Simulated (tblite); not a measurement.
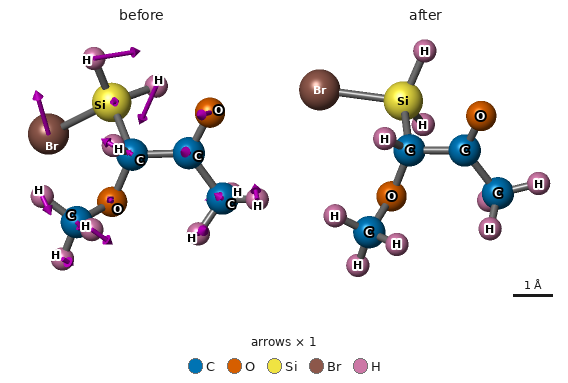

The structure of C₄H₉BrO₂Si before (left) and after (right) a relaxation, at one scale. The purple arrows give the displacements, at their true length.

The picture is a ball-and-stick view, seen at a tilt.

All numbers below come from GFN2-xTB geometry optimisation, gas phase (tblite 0.8.0). 

> Summarise the run.

The largest moves after the best rigid fit, 1.41 Å, are those of Br and H atoms. By element the largest moves are Br 1.41 Å, H 1.40 Å, O 0.74 Å, C 0.42 Å, Si 0.30 Å. Some distances before and after: Br–Si 2.241 → 2.203 Å, C–O 1.245 → 1.210 Å, C–H 1.121 → 1.088 Å, C–C 1.465 → 1.496 Å. Bond angles that change, for instance: H–Si–H 108.2° → 116.1°, C–C–C 122.7° → 116.0°, Br–Si–H 112.4° → 106.3°. Among other motions, groups turn about C–Si by about 55°, C–C by about 50°, C–O by about 35°. After 190 geometry steps the energy has fallen by 10.3 kcal/mol.

The GFN2-xTB geometry optimisation behind this (17 atoms in its input) took 6 s of wall time on one thread of Intel Xeon at 2.5 GHz, with a peak memory of 0.18 GiB. The host was shared, so the time is rough.
